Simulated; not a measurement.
# NaI (model cell, started as CsCl type): following an unstable mode, part 2 of 3

Which phase does NaI (model cell, started as CsCl type) fall into along its unstable mode, and how much energy does it gain?

DFT PBEsol, scalar-relativistic, plane waves, PAW; PAW set soft_1.

So far, highest frequency on the path or at a solved wavevector (cm⁻¹): step 2 (the dispersion) 166. Also lowest frequency on the path (cm⁻¹): step 2 -50.4.

The structure was built from a prototype and need not be the compound's stable phase.

### 6. Relaxation from the frozen mode

Starting from the lowest point found, all atoms and the cell are let go, so that strain and other modes of the same symmetry can join in.

input.yaml reads:

```yaml
crystal:
  lattice:
    - [-3.987560272, 0.0, 0.0]
    - [0.0, -3.987560272, -3.987560272]
    - [0.0, -3.987560272, 3.987560272]
  atoms:
    - { symbol: Na, position: [0.0, 0.5, 0.5] }
    - { symbol: Na, position: [0.0, 0.0, 0.0] }
    - { symbol: I, position: [0.6504679451, 0.0, 0.5] }
    - { symbol: I, position: [0.3495320549, 0.5, 0.0] }
kpoints:
  mp_grid: { grid: [6, 6, 6] }
hamiltonian:
  xc: pbesol
  pseudopotentials: { kind: paw, paw: { folder: soft_1 }, xc_functional: pbe }
scf:
  occupations: { method: fixed }
output:
  forces: true
  stress: true
  eigenvalues: true
  write_density: true
  write_potential: true
  elf: true
  volumetric_format: npy
relax:
  adjacent_minimum: "off"
  f_tol: 0.002
  max_steps: 120
  cell: { stress_tol: 0.03 }
```

On the command line:

```bash
> dft run input.yaml --threads 4 --pin off --max-ram 10240MiB --backend cpu --events-out ev --progress --plain --runs-dir out
```

Numbers of over 12 decimals in the logs are rounded to 6 here.

Log:

```text
[...]
Crystal: 4 atoms, lattice volume = 126.809 Å³
Basis set: ecut = 420 eV, 2465 PW (Γ), exchange–correlation on 54×80×80 points (8 copies of the dense FFT grid, shifted against one another)
Bands: 32, of which v1, the nominal top of the filled ones, is band 26 counted from 1 (25 counted from 0)
Symmetry: 16 space group operations
[...]
k-points: 40 of 216
[...]
SCF iter   1: F=—  HF=-17823.603202 eV  |F-HF|=—  |Δ(HF+E_count)|=         —  Δρ=6.27e-2  dr2=5.08e0  ethr=3.10e-3  ⟨swp⟩=4.8  Hψ=5093  notcnv=0  defer=156
[...]
SCF iter   8: F=-17821.176756 eV  HF=-17821.176756 eV  |F-HF|=4.24e-8  |Δ(HF+E_count)|=   1.86e-7  Δρ=5.35e-6  dr2=5.97e-8  ethr=1.92e-10  ⟨swp⟩=19.7  Hψ=11818  notcnv=0
SCF 1 converged in 8 iterations: F = -17821.176756 eV  dr2 = 5.97e-8
[...]
relax step   1: F+E_penalty+E_count = -17821.17675587 eV  Δ(F+E_penalty+E_count) = +0.000e0 eV  max|allowed force component| = 1.837e-2 eV/Å  Δτ_max = 0.0000 Å  P = +0.518 GPa  Ω = 126.809 Å³  (8 SCF iters, dr2 threshold 1.00e-7 eV, accepted)
Crystal: 4 atoms, lattice volume = 129.111 Å³
Basis set: ecut = 420 eV, 2521 PW (Γ), exchange–correlation on 54×80×80 points (8 copies of the dense FFT grid, shifted against one another)
[...]
iter 1 solved again at ethr=3.11e-6 eV; its pass at ethr=3.10e-3 eV (dr2=1.62e-3 eV) is discarded
[...]
SCF iter   5: F=-17821.219223 eV  HF=-17821.219223 eV  |F-HF|=1.66e-8  |Δ(HF+E_count)|=   1.40e-6  Δρ=8.56e-6  dr2=1.34e-7  ethr=7.69e-10  ⟨swp⟩=18.1  Hψ=11471  notcnv=0
SCF 2 converged in 5 iterations: F = -17821.219223 eV  dr2 = 1.34e-7
  Residual-converged pass: ⟨swp⟩=1.0  Hψ=1440  notcnv=0  max |occ|·‖R‖ = 7.0e-9 eV (tolerance 1.0e-8 eV)  dr2=1.34e-7  dr2_onsite=4.31e-8  max |Δocc| = 0.0e0
relax step   2: F+E_penalty+E_count = -17821.21922335 eV  Δ(F+E_penalty+E_count) = -4.247e-2 eV  max|allowed force component| = 6.659e-2 eV/Å  Δτ_max = 0.0030 Å  P = +0.232 GPa  Ω = 129.111 Å³  energy of the carried Pulay correction = -1.598e-4 eV  (5 SCF iters, dr2 threshold 4.00e-7 eV, accepted)
Crystal: 4 atoms, lattice volume = 131.856 Å³
Basis set: ecut = 420 eV, 2523 PW (Γ), exchange–correlation on 54×80×80 points (8 copies of the dense FFT grid, shifted against one another)
[...]
SCF iter   5: F=-17821.238646 eV  HF=-17821.238646 eV  |F-HF|=4.79e-8  |Δ(HF+E_count)|=   1.04e-6  Δρ=1.58e-5  dr2=2.83e-7  ethr=7.69e-10  ⟨swp⟩=18.5  Hψ=13375  notcnv=0
SCF 3 converged in 5 iterations: F = -17821.238646 eV  dr2 = 2.83e-7
[...]
relax step   3: F+E_penalty+E_count = -17821.23864649 eV  Δ(F+E_penalty+E_count) = -1.942e-2 eV  max|allowed force component| = 2.184e-2 eV/Å  Δτ_max = 0.0712 Å  P = +0.179 GPa  Ω = 131.856 Å³  energy of the carried Pulay correction = -3.444e-4 eV  (5 SCF iters, dr2 threshold 4.00e-7 eV, accepted)
[...]
relax step   4: F+E_penalty+E_count = -17821.24232446 eV  Δ(F+E_penalty+E_count) = -3.678e-3 eV  max|allowed force component| = 2.706e-2 eV/Å  Δτ_max = 0.0526 Å  P = -0.205 GPa  Ω = 137.513 Å³  energy of the carried Pulay correction = -7.052e-4 eV  (5 SCF iters, dr2 threshold 3.53e-7 eV, accepted)
[...]
relax step   5: F+E_penalty+E_count = -17821.24371577 eV  Δ(F+E_penalty+E_count) = -1.391e-3 eV  max|allowed force component| = 3.913e-3 eV/Å  Δτ_max = 0.0076 Å  P = +0.007 GPa  Ω = 135.866 Å³  energy of the carried Pulay correction = -6.028e-4 eV  (5 SCF iters, dr2 threshold 1.31e-7 eV, accepted)
[...]
relax step   6: F+E_penalty+E_count = -17821.24374946 eV  Δ(F+E_penalty+E_count) = -3.370e-5 eV  max|allowed force component| = 2.079e-4 eV/Å  Δτ_max = 0.0040 Å  P = -0.000 GPa  Ω = 135.746 Å³  energy of the carried Pulay correction = -5.952e-4 eV  (6 SCF iters, dr2 threshold 9.57e-10 eV, accepted)
Basis set: ecut = 420 eV, 2659 PW (Γ), exchange–correlation on 60×80×80 points (8 copies of the dense FFT grid, shifted against one another)
[...]
SCF iter   8: F=-17821.244303 eV  HF=-17821.244303 eV  |F-HF|=3.64e-12  |Δ(HF+E_count)|=  1.09e-10  Δρ=3.41e-8  dr2=3.35e-12  ethr=1.00e-12  ⟨swp⟩=15.9  Hψ=9291  notcnv=0
SCF 7 converged in 8 iterations: F = -17821.244303 eV  dr2 = 3.35e-12
relax step   7: F+E_penalty+E_count = -17821.24430320 eV  Δ(F+E_penalty+E_count) = -5.537e-4 eV  max|allowed force component| = 2.287e-4 eV/Å  Δτ_max = 0.0000 Å  P = +0.004 GPa  Ω = 135.746 Å³  stress off target by 9.22e-3 GPa  SCF on the basis re-selected at this cell (its energy is not comparable with the rows above)  (8 SCF iters)
basis re-selected at this cell: Δ(F+E_penalty+E_count) = -5.537e-4 eV, ΔP = +0.004 GPa vs the last step (what re-selecting the basis moved, of the pressure what is left beyond the Pulay correction that the steps carried, after the strain that the cell walked since its last selection, with what the two solves' SCF thresholds leave and, on support functions, any second-order correction that the steps lacked; it is no measure of the basis error at this ecutwfc). The dense FFT grid was sized anew with the basis: this SCF ran on 30×40×40 points, the steps before it on 27×40×40, so part of this shift can come from that change (see relax.cell in the input reference). [rest of the remark cut]
SCF converged after 8 iterations
Free energy (F): -17821.244303 eV
[...]
Internal energy: -17821.244303 eV  (E = F + TS)
E sigma→0 (E₀):  -17821.244303 eV
Fermi energy:    3.240319 eV
[...]
--- Forces (eV/Å), atoms counted from 1 ---
  atom   1  Na    -0.00000000    -0.00000000    -0.00000000
  atom   2  Na     0.00000000     0.00000000     0.00000000
  atom   3  I      0.00022872    -0.00000000    -0.00000000
  atom   4  I     -0.00022872     0.00000000     0.00000000
  max |Σ_I F_I| component: 4.34e-19 eV/Å
--- Stress (GPa, compression-positive) ---
        0.009221      -0.000000       0.000000
       -0.000000       0.001294      -0.000000
        0.000000      -0.000000       0.001294
  P = ⅓ Tr σ = 0.0039 GPa (0.039 kbar)
--- Band table (eV; the first three rows and the last of 40) ---
  k-point 0: bands = [... 22 lower, 2.6902, 2.8859, 2.8859, 3.2403, 6.3387, 7.0831, 8.7460, 9.7568, ... 2 higher]
  k-point 1: bands = [... 22 lower, 2.5780, 2.7493, 2.7507, 3.2152, 6.8074, 7.4076, 8.8062, 9.9157, ... 2 higher]
  k-point 2: bands = [... 22 lower, 2.0456, 2.4145, 2.8573, 3.1345, 7.8075, 8.2108, 8.9486, 9.9003, ... 2 higher]
  k-point 39: bands = [... 22 lower, 1.5176, 1.5176, 2.3253, 2.3253, 8.7317, 8.7317, 10.3140, 10.3140, ... 2 higher]
--- Relaxed structure (6 steps of the walk, 6 accepted, 1 SCFs on fresh bases) ---
  F+E_penalty+E_count = -17821.24430320 eV   max|allowed force component| = 2.287e-4 eV/Å   (the final SCF, on the basis selected at the relaxed cell)
  cell:  # Å, volume = 135.7456 Å³
    - [-4.371540, 0, 0]
    - [0, -3.940313, -3.940313]
    - [0, -3.940313, 3.940313]
  atoms:
    - { symbol: Na, position: [2.0664105239359834e-18, 0.5, 0.5] }
    - { symbol: Na, position: [2.0664105239359834e-18, 0, 0] }
    - { symbol: I, position: [0.681657, 0.0, 0.5] }
    - { symbol: I, position: [0.318343, 0.5, 0.0] }
```

The job ended after 13 s (4 threads of AMD EPYC 7R13 (Zen 3), shared host; peak memory 0.56 GiB).

The steps of the relaxation:

| step | energy less that of the first step (eV) | largest force component (eV/Å) | pressure (GPa) | volume (Å³) |
| --- | --- | --- | --- | --- |
| 1 | 0.0000 | 0.0184 | 0.52 | 126.81 |
| 2 | -0.0425 | 0.0666 | 0.23 | 129.11 |
| 3 | -0.0619 | 0.0218 | 0.18 | 131.86 |
| 4 | -0.0656 | 0.0271 | -0.21 | 137.51 |
| 5 | -0.0670 | 0.0039 | 0.01 | 135.87 |
| 6 | -0.0670 | 0.0002 | 0.00 | 135.75 |
| 7* | -0.0675 | 0.0002 | 0.00 | 135.75 |

Relaxation steps marked * repeat the geometry before them on a plane-wave basis chosen anew for their cell, so energy and pressure can jump there.

Forces are held to the 16 operations that the run works with; a distortion that breaks them can't arise in this run.

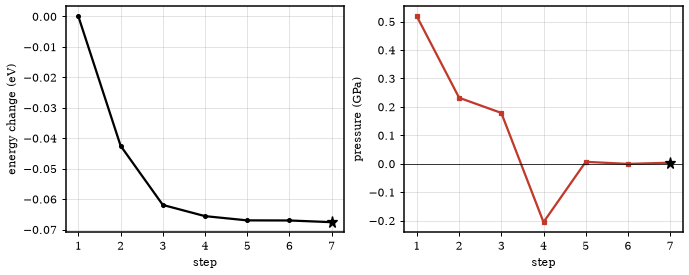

Energy and pressure along the relaxation. Stars mark steps on a basis chosen anew.

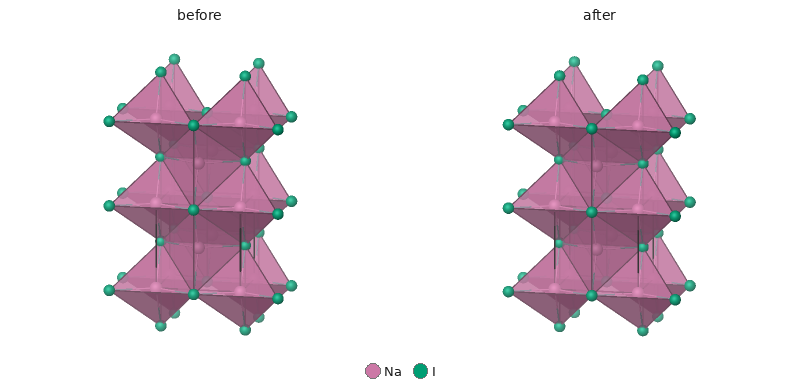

The structure before and after the relaxation, drawn at the same scale.

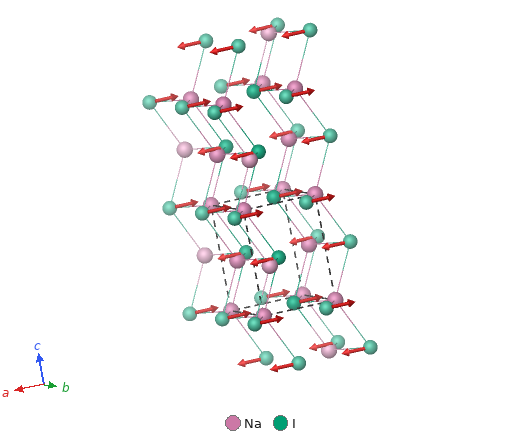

Displacements in the relaxation, exaggerated, measured against the changing cell; the longest in the cell stands for 0.14 Å. 1×1×2 cells are drawn. Some periodic images of atoms are drawn too.

| cell as run | before | after | change |
| --- | --- | --- | --- |
| a (Å) | 3.988 | 4.372 | +9.6 % |
| b (Å) | 5.639 | 5.572 | -1.2 % |
| c (Å) | 5.639 | 5.572 | -1.2 % |
| volume (Å³/atom) | 31.70 | 33.94 | +7.0 % |

The atoms that moved most (Å, as changes of fractional coordinates times the final cell):

| atom | dx | dy | dz | length |
| --- | --- | --- | --- | --- |
| I4 | 0.136 | 0.000 | 0.000 | 0.136 |
| I3 | -0.136 | 0.000 | 0.000 | 0.136 |

Final coordinates:

```xyz
4
Lattice="-4.3715 0.0000 0.0000 0.0000 -3.9403 -3.9403 0.0000 -3.9403 3.9403" Properties=species:S:1:pos:R:3 pbc="T T T"
Na    0.0000   -3.9403    0.0000
Na    0.0000    0.0000    0.0000
I    -2.9799   -1.9702    1.9702
I    -1.3916   -1.9702   -1.9702
```

Numbers from this step:

* pressure: 0.003936 GPa
* gap on the k-mesh: 3.098 eV
* volume per atom: 33.94 Å³

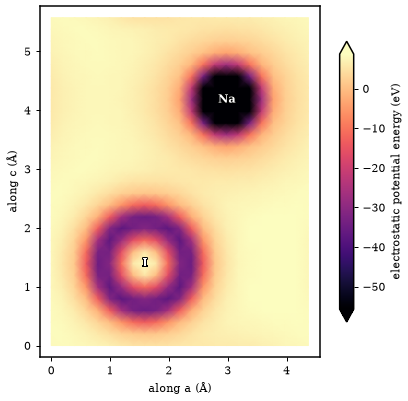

Electrostatic potential energy in the ac plane at fractional y = 0.000, with atoms of Na and I within 0.2 Å of it. With pseudopotentials it is smooth inside the atoms' cores, unlike the true potential. The map starts off the cell's origin, so that atoms lie inside it.

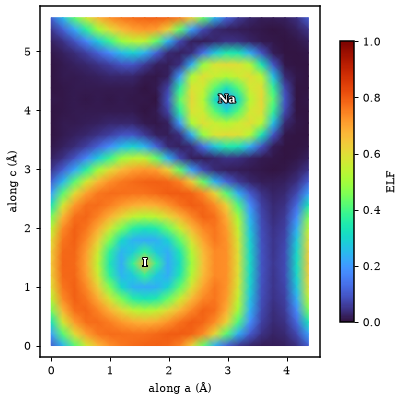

ELF in the ac plane at fractional y = 0.000, with atoms of Na and I within 0.2 Å of it. It is the smooth field of the valence electrons, not physical close to the nuclei. The map starts off the cell's origin, so that atoms lie inside it.

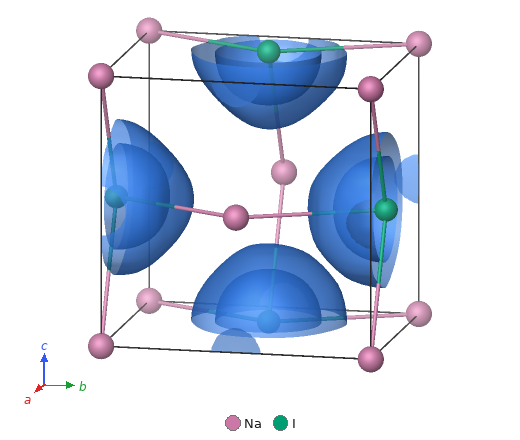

Surface of ELF = 0.72.

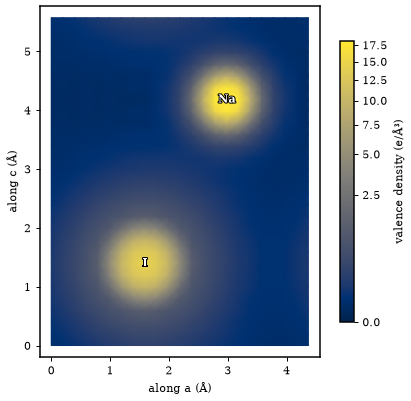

Valence density in the ac plane at fractional y = 0.000, with atoms of Na and I within 0.2 Å of it. It is the smooth field of the valence electrons, not physical close to the nuclei. The map starts off the cell's origin, so that atoms lie inside it. The colour scale is stretched toward low values.

The distorted start has space group P4/nmm; the relaxation ends in P4/nmm.

### 7. The new phase in its own primitive cell

The relaxed structure is symmetrised, reduced to its primitive cell and relaxed tightly, as its phonons need.

input.yaml, the sections that differ from step 6:

```yaml
crystal:
  lattice:
    - [5.5724438201, 0.0, 0.0]
    - [0.0, 5.5724438201, 0.0]
    - [0.0, 0.0, 4.3715403242]
  atoms:
    - { symbol: Na, position: [0.5, 0.5, 0.0] }
    - { symbol: Na, position: [0.0, 0.0, 0.0] }
    - { symbol: I, position: [0.0, 0.5, 0.6816572239] }
    - { symbol: I, position: [0.5, 0.0, 0.3183427761] }
kpoints:
  mp_grid: { grid: [4, 4, 6] }
output:
  forces: true
  stress: true
  eigenvalues: true
relax:
  adjacent_minimum: "off"
  f_tol: 0.001
  max_steps: 60
  cell: { stress_tol: 0.01 }
# hamiltonian, scf: as in step 6
```

Log:

```text
[...]
Crystal: 4 atoms, lattice volume = 135.746 Å³
Basis set: ecut = 420 eV, 2659 PW (Γ), exchange–correlation on 80×80×60 points (8 copies of the dense FFT grid, shifted against one another)
Bands: 32, of which v1, the nominal top of the filled ones, is band 26 counted from 1 (25 counted from 0)
Symmetry: 16 space group operations
[...]
k-points: 24 of 96
[...]
--- Relaxed structure (1 steps of the walk, 1 accepted, 1 SCFs on fresh bases) ---
[...]
cell:  # Å, volume = 135.7456 Å³
    - [5.5724438201, 0.0, 0.0]
    - [0.0, 5.5724438201, 0.0]
    - [0.0, 0.0, 4.3715403242]
  atoms:
    - { symbol: Na, position: [0.5, 0.5, 0.0] }
    - { symbol: Na, position: [0.0, 0.0, 0.0] }
    - { symbol: I, position: [0.0, 0.5, 0.681657] }
    - { symbol: I, position: [0.5, 0.0, 0.318343] }
[key lines of the parts left out:]
SCF converged after 7 iterations
Free energy (F): -17821.244234 eV
Fermi energy:    3.240355 eV
P = ⅓ Tr σ = 0.0040 GPa (0.040 kbar)
```

It took 2.9 s on 4 threads; peak memory 0.52 GiB.

Little changed from the start: no atom moved by 0.005 Å and no cell edge by 0.1 %.

Numbers from this step:

```
pressure           : 0.004049 GPa
direct gap on mesh : 3.098 eV
```

The largest force component left is 0.16 meV/Å and the pressure is 0.004 GPa, within the tolerances set. The cell now holds 33.94 Å³/atom.

[end of part 2 of 3]

[Logs are printed without paths, hosts, clocks, repeated set-up lines and the standing remarks that a program may print on its own settings, such as how far it seeks lower states.]

[Hosts, paths, dates, database ids (printed as entryN), source tags and the programs' standing remarks are cut or masked in the printed files.]
